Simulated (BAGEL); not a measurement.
# H3PO4 (phosphoric acid) at B3LYP/6-31G(d) (density fitting with qzvpp-jkfit, spherical functions)

Aim: the energy change on altering one bond length of H3PO4 (phosphoric acid) at B3LYP/6-31G* (density fitting with qzvpp-jkfit, spherical functions), from 2 runs. 

Program for the calculation: BAGEL 1.2.2.

10 further runs of the same task are left out: 8 that didn't finish, 2 set aside as unsound or not needed.

### Step 1. The system as given

H3PO4: 8 atoms, total charge 0, spin state singlet. SMILES: `O=P(O)(O)O`. The coordinates come from a PBE0-D4/def2-TZVP relaxation. This is one conformer, not always the lowest.

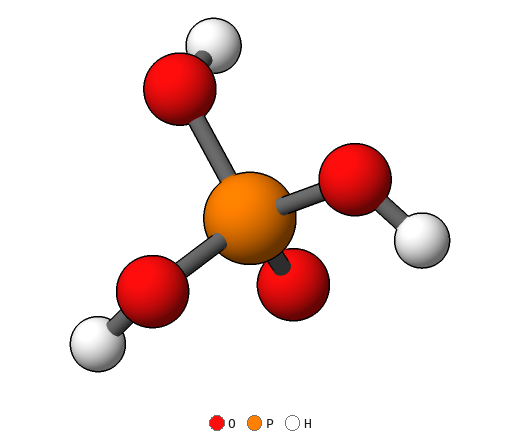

Viewed from a chosen angle; oxygen red, phosphorus orange, hydrogen white.

### Step 2. The energy at B3LYP/6-31G(d) (density fitting with qzvpp-jkfit, spherical functions)

Input file dft.json:

```json
{ "bagel" : [

{
  "title" : "molecule",
  "basis" : "6-31gs.json",
  "df_basis" : "qzvpp-jkfit",
  "angstrom" : true,
  "geometry" : [
    { "atom" : "O", "xyz" : [   -1.271500,    0.446400,    0.873000 ] },
    { "atom" : "P", "xyz" : [   -0.114800,    0.040000,    0.079100 ] },
    { "atom" : "O", "xyz" : [    1.241300,   -0.151600,    0.874100 ] },
    { "atom" : "O", "xyz" : [    0.314200,    1.029700,   -1.080300 ] },
    { "atom" : "O", "xyz" : [   -0.249400,   -1.338000,   -0.689400 ] },
    { "atom" : "H", "xyz" : [    1.312600,    0.470000,    1.605800 ] },
    { "atom" : "H", "xyz" : [   -0.448700,    1.471000,   -1.468000 ] },
    { "atom" : "H", "xyz" : [   -0.783700,   -1.967500,   -0.194200 ] }
  ]
},
{
  "title" : "ks",
  "xc_func" : "b3lyp"
},
{
  "title" : "print",
  "file" : "orbitals.molden",
  "orbitals" : true
}

]}
```

The basis set 6-31G* is read from a file made from the Basis Set Exchange's data (not shown).

Started as:

```
$ BAGEL_NUM_THREADS=1 BAGEL dft.json > dft.out
```

Log:

```text
* using 1 threads per process

  ===============================================================
  ===============================================================

  *** Geometry ***

  { "atom" : "O", "xyz" : [     -2.402787,      0.843574,      1.649731 ] },
  { "atom" : "P", "xyz" : [     -0.216941,      0.075589,      0.149477 ] },
  { "atom" : "O", "xyz" : [      2.345717,     -0.286482,      1.651810 ] },
  { "atom" : "O", "xyz" : [      0.593752,      1.945851,     -2.041471 ] },
  { "atom" : "O", "xyz" : [     -0.471298,     -2.528454,     -1.302777 ] },
  { "atom" : "H", "xyz" : [      2.480455,      0.888171,      3.034522 ] },
  { "atom" : "H", "xyz" : [     -0.847920,      2.779787,     -2.774118 ] },
  { "atom" : "H", "xyz" : [     -1.480978,     -3.718036,     -0.366985 ] },

  Number of auxiliary basis functions:      490

  Since a DF basis is specified, we compute 2- and 3-index integrals:
    o Being stored without compression. Storage requirement is 0.025 GB

  Number of basis functions:       80
  Number of electrons      :       50

    * METHOD: MOLECULE                             0.59

  *** Kohn-Sham DFT ***

    * Removing 15550 points whose weight is below 1.00e-10
    * Grid points: 103698

  === Nuclear Repulsion ===
   282.0302305642

       - DIIS with orbital gradients will be used.

  === KS iteration (b3lyp / 6-31gs.json) ===
      0       -591.73522918          0.15930957           0.86
      1       -550.71815906          0.23804915           0.72
      2       -587.86382751          0.17998161           0.68
      3       -635.51524516          0.10603177           0.71
      4       -639.89107198          0.07589600           0.72
      5       -643.29469337          0.04115225           0.64
      6       -643.78666273          0.02615427           0.55
      7       -644.01161977          0.01515369           0.66
      8       -644.10982116          0.00514748           0.73
      9       -644.11924724          0.00206950           0.79
     10       -644.12049871          0.00115282           0.76
     11       -644.12106916          0.00027499           0.57
     12       -644.12110023          0.00008667           0.69
     13       -644.12110348          0.00002257           0.77
     14       -644.12110365          0.00001254           0.83
     15       -644.12110372          0.00000098           0.81
     16       -644.12110372          0.00000029           0.78
     17       -644.12110372          0.00000021           0.75
     18       -644.12110372          0.00000004           0.70
     19       -644.12110372          0.00000002           0.76
     20       -644.12110372          0.00000001           0.75
    * SCF iteration converged.

    * Permanent dipole moment:
           (   -0.015872,     0.003841,     0.012350) a.u.

    * METHOD: KS                                  16.48

    * METHOD: PRINT                                0.01

  ===============================================================
```

It took 18 s on 1 thread of Intel Xeon at 2.50GHz (Skylake/Cascade Lake), shared host; peak memory 0.41 GiB.

### Step 3. The distorted shape

Input file calc.json:

```json
{ "bagel": [

{
  "title": "molecule",
  "basis": "6-31gs.json",
  "df_basis": "qzvpp-jkfit",
  "angstrom": "true",
  "geometry": [
    { "atom": "O", "xyz": [      -2.659579,       0.934094,       1.825707 ] },
    { "atom": "P", "xyz": [      -0.114800,       0.040000,       0.079100 ] },
    { "atom": "O", "xyz": [       1.241300,      -0.151600,       0.874100 ] },
    { "atom": "O", "xyz": [       0.314200,       1.029700,      -1.080300 ] },
    { "atom": "O", "xyz": [      -0.249400,      -1.338000,      -0.689400 ] },
    { "atom": "H", "xyz": [       1.312600,       0.470000,       1.605800 ] },
    { "atom": "H", "xyz": [      -0.448700,       1.471000,      -1.468000 ] },
    { "atom": "H", "xyz": [      -0.783700,      -1.967500,      -0.194200 ] }
  ]
},

{ "title": "ks", "xc_func": "b3lyp" },

{ "title": "print", "file": "orbitals.molden", "orbitals": "true" }

]}
```

The basis set 6-31G* is read from a file made from the Basis Set Exchange's data (not shown).

Started as:

```
$ BAGEL_NUM_THREADS=1 BAGEL calc.json > calc.out
```

Log:

```text
* using 1 threads per process

  ===============================================================
  ===============================================================

  *** Geometry ***

  { "atom" : "O", "xyz" : [     -5.025876,      1.765182,      3.450086 ] },
  { "atom" : "P", "xyz" : [     -0.216941,      0.075589,      0.149477 ] },
  { "atom" : "O", "xyz" : [      2.345717,     -0.286482,      1.651810 ] },
  { "atom" : "O", "xyz" : [      0.593752,      1.945851,     -2.041471 ] },
  { "atom" : "O", "xyz" : [     -0.471298,     -2.528454,     -1.302777 ] },
  { "atom" : "H", "xyz" : [      2.480455,      0.888171,      3.034522 ] },
  { "atom" : "H", "xyz" : [     -0.847920,      2.779787,     -2.774118 ] },
  { "atom" : "H", "xyz" : [     -1.480978,     -3.718036,     -0.366985 ] },

  Number of auxiliary basis functions:      490

  Since a DF basis is specified, we compute 2- and 3-index integrals:
    o Being stored without compression. Storage requirement is 0.025 GB

  Number of basis functions:       80
  Number of electrons      :       50

    * METHOD: MOLECULE                             0.74

  *** Kohn-Sham DFT ***

    * Removing 13678 points whose weight is below 1.00e-10
    * Grid points: 105570

  === Nuclear Repulsion ===
   241.8476338052

       - DIIS with orbital gradients will be used.

  === KS iteration (b3lyp / 6-31gs.json) ===
      0       -586.55096010          0.15139465           0.90
      1       -400.81987916          0.16379038           0.91
      2       -533.93263493          0.15928185           0.96
      3       -619.74382674          0.09221340           0.99
      4       -633.15503753          0.07581283           1.04
      5       -633.69712924          0.06777329           0.88
      6       -643.31832392          0.02862230           0.86
      7       -636.50090172          0.03620971           0.93
      8       -641.80331907          0.03913601           1.06
      9       -642.84504608          0.02550378           0.85
     10       -642.73250961          0.02986902           0.96
     11       -642.69400144          0.02970790           1.11
     12       -641.81413836          0.04200304           0.83
     13       -635.27551706          0.05144685           0.83
     14       -642.84958464          0.02689338           0.80
     15       -642.55675299          0.02856596           0.85
     16       -642.89957012          0.02665579           0.84
     17       -642.80596163          0.02667143           0.78
     18       -642.82195306          0.02646772           0.93
     19       -626.09516920          0.05698789           0.85
     20       -642.14655275          0.03593001           0.95
     21       -642.31599194          0.03469472           0.79
     22       -642.37705975          0.03369982           0.79
     23       -642.28528515          0.03347002           0.83
     24       -642.35639635          0.03260605           0.87
     25       -635.22321906          0.05188098           0.95
     26       -642.56122020          0.03110356           0.90
[... 55 lines of this table left out ...]
     82       -643.83536991          0.00000251           0.85
     83       -643.83536991          0.00000089           0.87
     84       -643.83536991          0.00000058           0.99
     85       -643.83536992          0.00000047           0.91
     86       -643.83536992          0.00000012           0.81
     87       -643.83536992          0.00000011           0.82
     88       -643.83536992          0.00000009           0.87
     89       -643.83536992          0.00000008           0.81
     90       -643.83536992          0.00000006           0.92
     91       -643.83536992          0.00000003           0.82
     92       -643.83536992          0.00000003           0.82
     93       -643.83536992          0.00000001           0.87
     94       -643.83536992          0.00000001           0.81
    * SCF iteration converged.

    * Permanent dipole moment:
           (   -0.643761,     0.224507,     0.443454) a.u.

    * METHOD: KS                                  88.55

    * METHOD: PRINT                                0.02

  ===============================================================
```

It took 90 s on 1 thread of Intel Xeon at 2.50GHz (Skylake/Cascade Lake), shared host; peak memory 0.42 GiB.

### Step 4. What came out

At B3LYP/6-31G* (density fitting with qzvpp-jkfit, spherical functions):

| quantity | value |
| --- | --- |
| first shape: total energy | -644.12110 Eh |
| first shape: dipole moment | 0.05 D |
| first shape: HOMO energy | -8.13 eV |
| first shape: LUMO energy | 0.78 eV |
| first shape: HOMO–LUMO gap | 8.91 eV |
| distorted shape: total energy | -643.83537 Eh |
| distorted shape: dipole moment | 2.07 D |
| distorted shape: HOMO energy | -6.68 eV |
| distorted shape: LUMO energy | -4.53 eV |
| distorted shape: HOMO–LUMO gap | 2.15 eV |
| energy change with the O1–P2 bond stretched from 1.461 to 3.213 Å | 7.775 eV |

**Reading.** One bond (distorted shape) is far stretched, which a spin-restricted single reference describes badly; a broken-symmetry solution may lie lower. With the O1–P2 bond stretched from 1.461 to 3.213 Å the energy rises by 7.78 eV (750 kJ/mol). The first shape isn't relaxed at this level, so the change isn't measured from a minimum. A restricted reference can't describe the breaking bond well at this length.
